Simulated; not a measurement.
# Run report: AlNH$_{5}$ClO, geometry relaxation

System: AlNH$_{5}$ClO.
Method: RKS r2SCAN/def2-SVP.

The input holds or restrains some coordinates. It belongs to a series of runs on one base structure; here: pulled along the bonds that form and break, towards end A. Figures and captions count atoms from 1; the log counts them from 0 in places.

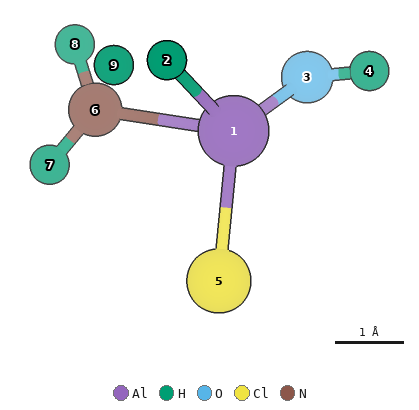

**Figure 1.** The starting structure (ball-and-stick view, seen at a tilt; atoms are numbered from 1 in the order of the input). Sticks mark near contacts.

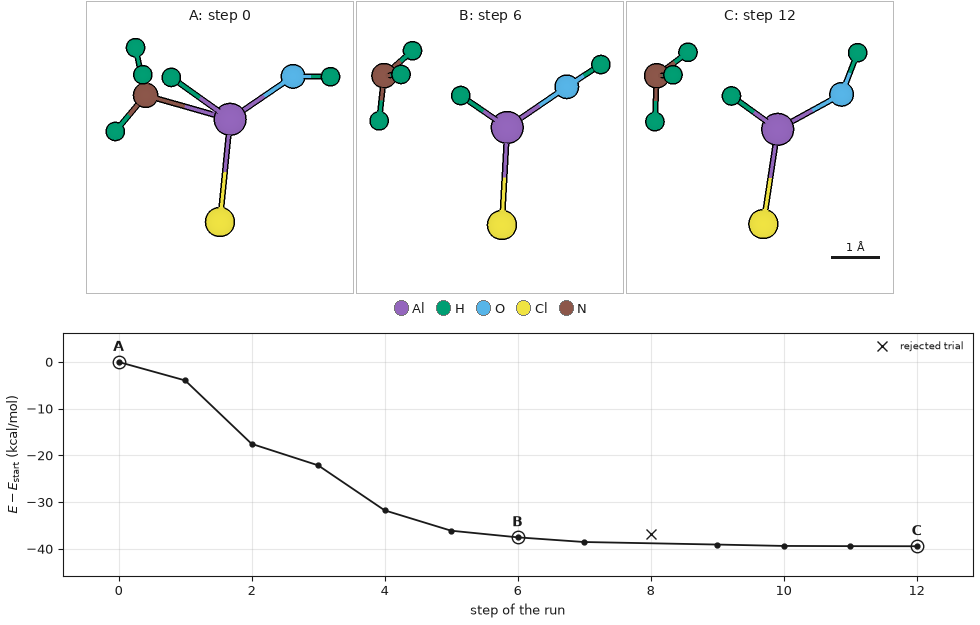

**Figure 2.** Frames of the restrained relaxation (ball-and-stick view, seen at a tilt) above the curves, on which the letters mark them (the first geometry is step 0 here and step 1 in the log).

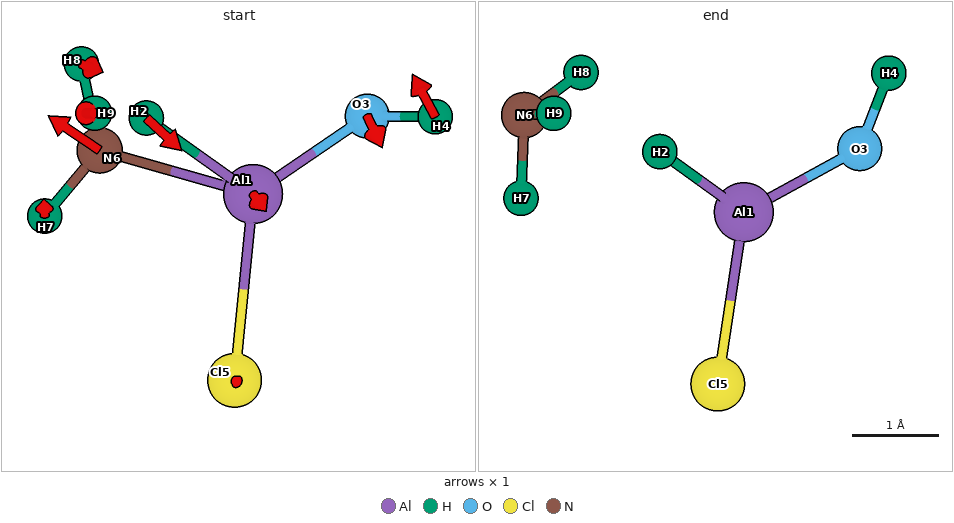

**Figure 3.** Before (left) and after (right) the restrained relaxation, at one scale (ball-and-stick view, seen at a tilt). The red arrows give the displacements, at true length. The largest move after the best rigid fit is that of N6, 0.75 Å. Largest moves by element: N 0.75 Å, H 0.61 Å, O 0.50 Å, Al 0.34 Å, Cl 0.13 Å. Among the contacts that change: Al1–N6 2.220 → 3.108 Å, N6–H9 1.568 → 1.041 Å, Al1–H2 1.910 → 1.565 Å, Al1–Cl5 2.230 → 2.101 Å. New bonds form: N6–H9 (1.57 → 1.04 Å). Bonds break: Al1–N6 (2.22 → 3.11 Å). Among the angles that change: Al1–O3–H4 109.5° → 128.0°, H7–N6–H8 120.0° → 108.6°, H2–Al1–O3 120.0° → 124.2°. The energy falls by 39.4 kcal/mol in 12 geometry steps. The largest force component goes from 3.8 to 0.95 eV/Å. The line search rejected the trial step at point 8 (counted from 0) and went back. (Atoms are counted from 1 in the order of the input.)

These pictures come from the run below.

The input:
```yaml
crystal:
  periodic: [false, false, false]
  atoms:
    - { symbol: Al, position_ang: [0.0, 0.0, 0.0] }
    - { symbol: H, position_ang: [0.0, 0.0, 1.91] }
    - { symbol: O, position_ang: [1.5415, 0.0, -0.89] }
    - { symbol: H, position_ang: [1.8414, -0.9519, -1.0449] }
    - { symbol: Cl, position_ang: [-1.9312, 0.0, -1.115] }
    - { symbol: "N", position_ang: [-0.2777, 2.0884, 0.7] }
    - { symbol: H, position_ang: [-1.2084, 2.5755, 0.5583] }
    - { symbol: H, position_ang: [0.5205, 2.5984, 1.1759] }
    - { symbol: H, position_ang: [-0.1355, 1.0191, 1.8385] }
basis:
  gaussian: { orbitals: def2-SVP }
hamiltonian:
  xc: r2scan
relax:
  f_tol: 0.15
  max_steps: 25
  restrain:
    - { distance: [0, 5], at: 3.12, k: 30.0 }
    - { distance: [8, 1], at: 1.86, k: 30.0 }
    - { distance: [0, 1], at: 1.56, k: 30.0 }
    - { distance: [8, 5], at: 1.06, k: 30.0 }
```

Launch command:
```bash
dft run input.yaml --threads 2 --pin off --max-ram 3072MiB --backend cpu --events-out ev --progress --plain --runs-dir out
```

What the program printed:
```
The last accepted step is kept in [file] (removed where the run ends without a failure and the disk answers)
Engine: dft, x86_64-unknown-linux-gnu
Functional definition: r2SCAN
  parameter k0 = 0.174
  parameter k1 = 0.065
  parameter a1 = 4.9479
  exchange = r2scan_x(k0 = k0, k1 = k1, a1 = a1)
  correlation = r2scan_c
993 factors; their error is unknown
mean field evaluation 1: about -22715.3143 eV, gradient 7.7e1 eV
mean field evaluation 2: about -22636.7409 eV, gradient 1.8e2 eV
mean field evaluation 4: about -22727.2315 eV, gradient 8.8e0 eV
mean field evaluation 8: about -22727.4380 eV, gradient 1.0e-1 eV
mean field evaluation 16: about -22727.3890 eV, gradient 2.5e-4 eV
mean field -22727.38895480 eV, -835.2161389115 hartree, gradient 1.4e-5 eV, S^2 0.000000; 0 other end points of the search recorded, 0 dependent functions left out
the calculation of the forces begins
reference -22727.38896588 eV, -835.2161393185 hartree; 25, 25 occupied and 64, 64 virtual orbitals, 993 factors
relax step   1: F+E_penalty+E_count = -22727.38895480 eV  Δ(F+E_penalty+E_count) = +0.000e0 eV  max|allowed force component| = 3.798e0 eV/Å  E_restraint = 28.18316294 eV  max|allowed force component, restraints' pulls added| = 3.553e1 eV/Å  Δτ_max = 0.0000 Å  (30 SCF iters, accepted)
  distance Al 0 - N 5 = 2.2200 Å
  distance H 8 - H 1 = 1.0306 Å
  distance Al 0 - H 1 = 1.9100 Å
  distance H 8 - N 5 = 1.5684 Å
these checks for a lower state are left out or cut short: starts, cluster_reference, orbital_swaps, neighbouring_geometries, increment
993 factors; their error is unknown
mean field -22727.56008795 eV, -835.2224279386 hartree, gradient 1.1e-5 eV, S^2 0.000000; 0 other end points of the search recorded, 0 dependent functions left out
[... from here on the field's lines of each further geometry are left out, up to the last ...]
relax step   2: F+E_penalty+E_count = -22727.56008795 eV  Δ(F+E_penalty+E_count) = -1.711e-1 eV  max|allowed force component| = 5.118e0 eV/Å  E_restraint = 13.56572256 eV  max|allowed force component, restraints' pulls added| = 2.410e1 eV/Å  Δτ_max = 0.1950 Å  (37 SCF iters, accepted)
relax step   3: F+E_penalty+E_count = -22728.14871168 eV  Δ(F+E_penalty+E_count) = -5.886e-1 eV  max|allowed force component| = 5.289e0 eV/Å  E_restraint = 4.49025067 eV  max|allowed force component, restraints' pulls added| = 1.110e1 eV/Å  Δτ_max = 0.1966 Å  (37 SCF iters, accepted)
relax step   4: F+E_penalty+E_count = -22728.34796495 eV  Δ(F+E_penalty+E_count) = -1.993e-1 eV  max|allowed force component| = 4.394e0 eV/Å  E_restraint = 0.40580230 eV  max|allowed force component, restraints' pulls added| = 5.231e0 eV/Å  Δτ_max = 0.1946 Å  (35 SCF iters, accepted)
relax step   5: F+E_penalty+E_count = -22728.76556476 eV  Δ(F+E_penalty+E_count) = -4.176e-1 eV  max|allowed force component| = 2.094e0 eV/Å  E_restraint = 0.03571559 eV  max|allowed force component, restraints' pulls added| = 1.201e0 eV/Å  Δτ_max = 0.1943 Å  (34 SCF iters, accepted)
relax step   6: F+E_penalty+E_count = -22728.95439326 eV  Δ(F+E_penalty+E_count) = -1.888e-1 eV  max|allowed force component| = 9.087e-1 eV/Å  E_restraint = 0.01915633 eV  max|allowed force component, restraints' pulls added| = 6.461e-1 eV/Å  Δτ_max = 0.2000 Å  (33 SCF iters, accepted)
relax step   7: F+E_penalty+E_count = -22729.01588226 eV  Δ(F+E_penalty+E_count) = -6.149e-2 eV  max|allowed force component| = 9.461e-1 eV/Å  E_restraint = 0.01102581 eV  max|allowed force component, restraints' pulls added| = 2.877e-1 eV/Å  Δτ_max = 0.2000 Å  (28 SCF iters, accepted)
relax step   8: F+E_penalty+E_count = -22729.05931956 eV  Δ(F+E_penalty+E_count) = -4.344e-2 eV  max|allowed force component| = 9.632e-1 eV/Å  E_restraint = 0.01105668 eV  max|allowed force component, restraints' pulls added| = 1.663e-1 eV/Å  Δτ_max = 0.2000 Å  (29 SCF iters, accepted)
relax step   9: F+E_penalty+E_count = -22728.98067213 eV  Δ(F+E_penalty+E_count) = +7.865e-2 eV  max|allowed force component| = 2.786e0 eV/Å  E_restraint = 0.00751918 eV  max|allowed force component, restraints' pulls added| = 2.786e0 eV/Å  Δτ_max = 0.1955 Å  (35 SCF iters, rejected (line search))
relax step  10: F+E_penalty+E_count = -22729.08287214 eV  Δ(F+E_penalty+E_count) = -2.355e-2 eV  max|allowed force component| = 9.718e-1 eV/Å  E_restraint = 0.01034738 eV  max|allowed force component, restraints' pulls added| = 2.014e-1 eV/Å  Δτ_max = 0.0973 Å  (29 SCF iters, accepted)
relax step  11: F+E_penalty+E_count = -22729.09566599 eV  Δ(F+E_penalty+E_count) = -1.279e-2 eV  max|allowed force component| = 9.368e-1 eV/Å  E_restraint = 0.01070147 eV  max|allowed force component, restraints' pulls added| = 2.576e-1 eV/Å  Δτ_max = 0.0997 Å  (29 SCF iters, accepted)
relax step  12: F+E_penalty+E_count = -22729.09762441 eV  Δ(F+E_penalty+E_count) = -1.958e-3 eV  max|allowed force component| = 9.454e-1 eV/Å  E_restraint = 0.01072032 eV  max|allowed force component, restraints' pulls added| = 1.538e-1 eV/Å  Δτ_max = 0.0208 Å  (29 SCF iters, accepted)
the calculation of the forces begins
reference -22729.09852450 eV, -835.2789644392 hartree; 25, 25 occupied and 64, 64 virtual orbitals, 993 factors
relax step  13: F+E_penalty+E_count = -22729.09851354 eV  Δ(F+E_penalty+E_count) = -8.891e-4 eV  max|allowed force component| = 9.534e-1 eV/Å  E_restraint = 0.01065694 eV  max|allowed force component, restraints' pulls added| = 1.210e-1 eV/Å  Δτ_max = 0.0510 Å  (28 SCF iters, accepted)
  distance Al 0 - N 5 = 3.1077 Å
  distance H 8 - H 1 = 1.8735 Å
  distance Al 0 - H 1 = 1.5652 Å
  distance H 8 - N 5 = 1.0413 Å
993 factors; their error is unknown
mean field -22729.09851354 eV, -835.2789640361 hartree, gradient 2.2e-5 eV, S^2 0.000000; 1 other end points of the search recorded, 0 dependent functions left out
the calculation of the forces begins
reference -22729.09852450 eV, -835.2789644392 hartree; 25, 25 occupied and 64, 64 virtual orbitals, 993 factors
Total energy: -22729.09852450 eV, -835.2789644392 hartree
Atom 0 at    -0.129087    -0.307889    -0.077609 Å, force    -0.004225     0.310330     0.002826 eV/Å
Atom 1 at    -0.142747    -0.382303     1.485742 Å, force     0.007890    -0.402728     0.104360 eV/Å
Atom 2 at     1.276553    -0.386371    -1.023792 Å, force     0.117348    -0.022368     0.042455 eV/Å
Atom 3 at     2.181119    -0.534580    -0.729741 Å, force    -0.121028     0.026171    -0.035692 eV/Å
Atom 4 at    -1.936550    -0.133374    -1.134513 Å, force     0.003118     0.007828     0.010423 eV/Å
Atom 5 at    -0.244599     2.448747     1.352610 Å, force     0.039447    -0.875342     0.008053 eV/Å
Atom 6 at    -1.057752     2.511859     0.737711 Å, force     0.032341     0.004285     0.030954 eV/Å
Atom 7 at     0.594161     2.637534     0.802611 Å, force    -0.023017    -0.001602     0.011354 eV/Å
Atom 8 at    -0.190498     1.475878     1.719781 Å, force    -0.051873     0.953427    -0.174734 eV/Å
Dipole moment:     0.465333    -0.147756     0.127668 e Å
```

Trajectory as extended XYZ (Å, eV, eV/Å), 13 frames, from step=1 to step=13:
```
9
Properties=species:S:1:pos:R:3:forces:R:3 step=1 energy=-22727.38895
Al    0.0000    0.0000    0.0000   -0.3720   3.7977  -0.0329
H     0.0000    0.0000    1.9100    0.1546  -0.4361  -0.6533
O     1.5415    0.0000   -0.8900   -0.7865  -2.5467   0.7896
H     1.8414   -0.9519   -1.0449   -0.2631   1.8258   0.0667
Cl   -1.9312    0.0000   -1.1150    1.1152  -0.5890   0.8614
N    -0.2777    2.0884    0.7000    0.8566  -2.3362   1.4714
H    -1.2084    2.5755    0.5583    1.6361  -0.3228   0.5732
H     0.5205    2.5984    1.1759   -1.4474   0.0785  -1.2151
H    -0.1355    1.0191    1.8385   -0.8935   0.5289  -1.8610
9
Properties=species:S:1:pos:R:3:forces:R:3 step=2 energy=-22727.56009
Al    0.0131   -0.1262    0.0178   -0.5052   3.1736   0.4629
H     0.0180   -0.1295    1.8419    0.0576  -0.6543  -1.3345
O     1.5341   -0.0163   -0.8827   -0.8530  -1.9032   0.6561
H     1.8438   -0.9439   -1.0470    0.0417   1.1374  -0.0657
Cl   -1.9201   -0.0068   -1.1065    1.1827  -0.5494   0.8326
N    -0.2916    2.1545    0.8038    0.8433  -5.1179   1.8609
H    -1.2032    2.5847    0.5652    0.8689   0.1152   0.8822
H     0.5232    2.6172    1.1777   -0.0933   1.4699  -0.5450
H    -0.1667    1.1960    1.7625   -1.5427   2.3287  -2.7495
9
Properties=species:S:1:pos:R:3:forces:R:3 step=3 energy=-22728.14871
Al    0.0281   -0.2711    0.0309   -0.7250   2.9186   0.3182
H     0.0330   -0.2412    1.7541   -0.0006  -0.9412  -1.2952
O     1.5229   -0.0342   -0.8764   -0.9671  -1.3471   0.6336
H     1.8487   -0.9369   -1.0498    0.4110   0.4410  -0.2618
Cl   -1.9039   -0.0140   -1.0960    1.2458  -0.6152   0.8197
N    -0.3027    2.2116    0.9161    0.0660  -5.2889   1.6224
H    -1.1991    2.5894    0.5802    0.8240   0.1056   0.8219
H     0.5370    2.6505    1.1768    0.9044   2.1779  -0.4408
H    -0.2133    1.3753    1.6968   -1.7585   2.5493  -2.2179
9
Properties=species:S:1:pos:R:3:forces:R:3 step=4 energy=-22728.34797
Al    0.0255   -0.4422    0.0071   -0.6127   2.7494  -0.5454
H     0.0382   -0.3328    1.5825   -0.0729  -0.9147   0.0312
O     1.5012   -0.0885   -0.8674   -0.8783  -1.0461   0.4465
H     1.8840   -0.9518   -1.0676    0.6280   0.0733  -0.3646
Cl   -1.8614   -0.0630   -1.0695    0.9023  -0.6540   0.5422
N    -0.3527    2.3047    1.0746    4.3944  -0.2413   0.7153
H    -1.1770    2.5984    0.6172   -0.6548   0.6288  -0.4011
H     0.6147    2.7806    1.1535   -2.8217  -0.4332  -0.8043
H    -0.3219    1.5240    1.7025   -0.8842  -0.1622   0.3802
9
Properties=species:S:1:pos:R:3:forces:R:3 step=5 energy=-22728.76557
Al    0.0110   -0.3795   -0.0220    0.3880   1.5506  -0.5585
H    -0.0035   -0.3754    1.5415   -0.0329  -0.5964   0.1714
O     1.5129   -0.1907   -0.9028   -0.8904  -0.7844   0.4624
H     1.9655   -1.0197   -1.1144    0.1711   0.2816  -0.1052
Cl   -1.8420   -0.1395   -1.0572    0.3381  -0.2760   0.1601
N    -0.3441    2.4234    1.2281   -0.9675  -2.0936   0.6302
H    -1.1476    2.6683    0.6402    0.7244  -0.1894   0.3217
H     0.5458    2.8594    1.1071    0.3907   0.2678  -0.3184
H    -0.3475    1.4832    1.7124   -0.1215   1.8398  -0.7637
9
Properties=species:S:1:pos:R:3:forces:R:3 step=6 energy=-22728.95439
Al   -0.0583   -0.2277   -0.0685    0.3348   0.1999  -0.2690
H     0.0227   -0.3186    1.5011   -0.2850  -0.3317  -0.0076
O     1.4246   -0.2802   -0.9254    0.0482  -0.5827   0.0209
H     2.0165   -1.0501   -1.0016   -0.3427   0.6461   0.0560
Cl   -1.8331   -0.2088   -1.2446    0.2551   0.0742   0.3735
N    -0.3445    2.4909    1.3936    0.0007  -0.8998   0.2648
H    -1.1528    2.5652    0.7840   -0.0420  -0.0088  -0.0860
H     0.4975    2.8367    0.9502    0.1402  -0.0060  -0.1651
H    -0.2220    1.5221    1.7440   -0.1093   0.9087  -0.1875
9
Properties=species:S:1:pos:R:3:forces:R:3 step=7 energy=-22729.01588
Al   -0.0910   -0.2596   -0.0757    0.0434   0.2732  -0.1528
H    -0.1351   -0.3467    1.4868   -0.0714  -0.3752   0.0921
O     1.3783   -0.2201   -0.9359    0.0120  -0.2773   0.0421
H     2.0858   -0.8764   -0.9308   -0.1145   0.2877   0.0184
Cl   -1.8697   -0.3000   -1.2215    0.1316   0.0837   0.1707
N    -0.2741    2.4814    1.3870    0.1843  -0.7573   0.0171
H    -1.1057    2.5990    0.8105    0.0375  -0.0665   0.0034
H     0.5653    2.7433    0.8670   -0.1449  -0.1144   0.0526
H    -0.2032    1.5086    1.7454   -0.0780   0.9461  -0.2437
9
Properties=species:S:1:pos:R:3:forces:R:3 step=8 energy=-22729.05932
Al   -0.1122   -0.2864   -0.0833   -0.0113   0.3403  -0.0088
H    -0.1812   -0.3706    1.4781    0.0089  -0.4125   0.1046
O     1.3474   -0.2416   -0.9487   -0.1576  -0.1201  -0.0429
H     2.1726   -0.7200   -0.8412   -0.0164   0.1114   0.0497
Cl   -1.9265   -0.2392   -1.1629    0.1663   0.0430   0.0457
N    -0.2389    2.4617    1.3642    0.0453  -0.8398   0.0792
H    -1.0855    2.5938    0.8120    0.0355  -0.0469  -0.0113
H     0.5820    2.6451    0.7875   -0.0388  -0.0387   0.0087
H    -0.2071    1.4869    1.7272   -0.0319   0.9632  -0.2250
9
Properties=species:S:1:pos:R:3:forces:R:3 step=9 energy=-22728.98067 accepted=F
Al   -0.1315   -0.2982   -0.0770   -0.1127   0.2619   0.0732
H    -0.1857   -0.3903    1.4860    0.0500  -0.3836   0.0897
O     1.2842   -0.3319   -1.0057    2.7408  -0.6680   0.5880
H     2.2503   -0.5664   -0.7487   -2.7855   0.6918  -0.6414
Cl   -1.9518   -0.1639   -1.1275    0.0938   0.0220   0.0056
N    -0.2229    2.4549    1.3622    0.1852  -0.9898  -0.1315
H    -1.0648    2.5761    0.7975   -0.0177   0.0057   0.0046
H     0.5863    2.5827    0.7442   -0.1481   0.0045   0.1596
H    -0.2135    1.4664    1.7018   -0.0058   1.0554  -0.1479
9
Properties=species:S:1:pos:R:3:forces:R:3 step=10 energy=-22729.08287
Al   -0.1244   -0.3038   -0.0618    0.0160   0.3550  -0.0493
H    -0.1690   -0.3820    1.5010    0.0003  -0.4122   0.0953
O     1.2994   -0.2918   -0.9798    0.1654  -0.1713   0.0111
H     2.1840   -0.6305   -0.8049   -0.2014   0.1504   0.0176
Cl   -1.9130   -0.1942   -1.1638    0.0138   0.0223   0.0502
N    -0.2348    2.4570    1.3603    0.0488  -0.8781   0.0398
H    -1.0705    2.5753    0.7876    0.0057  -0.0259  -0.0042
H     0.5878    2.6214    0.7792   -0.0184  -0.0120   0.0158
H    -0.2088    1.4781    1.7151   -0.0302   0.9718  -0.1763
9
Properties=species:S:1:pos:R:3:forces:R:3 step=11 energy=-22729.09567
Al   -0.1313   -0.3122   -0.0665   -0.0162   0.3206  -0.0227
H    -0.1650   -0.3906    1.4964    0.0072  -0.3949   0.1028
O     1.2810   -0.3565   -0.9996    0.2441  -0.0729   0.0286
H     2.1959   -0.5427   -0.7592   -0.2576   0.0718  -0.0233
Cl   -1.9279   -0.1639   -1.1485    0.0152   0.0086   0.0307
N    -0.2285    2.4497    1.3546    0.0576  -0.8571   0.0254
H    -1.0615    2.5676    0.7781   -0.0099  -0.0165  -0.0136
H     0.5947    2.6079    0.7725   -0.0145   0.0036   0.0165
H    -0.2070    1.4700    1.7049   -0.0259   0.9368  -0.1444
9
Properties=species:S:1:pos:R:3:forces:R:3 step=12 energy=-22729.09762
Al   -0.1270   -0.3116   -0.0712   -0.0275   0.3326  -0.0120
H    -0.1536   -0.3916    1.4915    0.0151  -0.3997   0.1071
O     1.2828   -0.3612   -1.0108    0.1515  -0.0582   0.0317
H     2.1885   -0.5462   -0.7416   -0.1538   0.0518  -0.0258
Cl   -1.9306   -0.1466   -1.1373    0.0087   0.0045   0.0141
N    -0.2344    2.4482    1.3526    0.0489  -0.8689   0.0353
H    -1.0636    2.5525    0.7680   -0.0097  -0.0103  -0.0111
H     0.5913    2.6175    0.7780   -0.0025   0.0029   0.0076
H    -0.2029    1.4686    1.7035   -0.0307   0.9454  -0.1467
9
Properties=species:S:1:pos:R:3:forces:R:3 step=13 energy=-22729.09851
Al   -0.1291   -0.3079   -0.0776   -0.0042   0.3103   0.0028
H    -0.1427   -0.3823    1.4857    0.0079  -0.4027   0.1044
O     1.2766   -0.3864   -1.0238    0.1173  -0.0224   0.0425
H     2.1811   -0.5346   -0.7297   -0.1210   0.0262  -0.0357
Cl   -1.9365   -0.1334   -1.1345    0.0031   0.0078   0.0104
N    -0.2446    2.4487    1.3526    0.0394  -0.8753   0.0081
H    -1.0578    2.5119    0.7377    0.0323   0.0043   0.0310
H     0.5942    2.6375    0.8026   -0.0230  -0.0016   0.0114
H    -0.1905    1.4759    1.7198   -0.0519   0.9534  -0.1747
```

Key numbers:

| quantity | value |
| --- | --- |
| outcome | converged under the restraints of the input |
| total energy | −22729.0985 eV |
| mean-field energy | −22729.0985 eV |
| largest force (length of the vector) at the end, held atoms and coordinates included | 0.971 eV/Å |
| hardware | 2 threads of Intel Xeon (Granite Rapids), 32 GiB of memory available, shared host |
| wall time | 22 s (CPU time 41 s) |
| peak memory | 0.18 GiB |
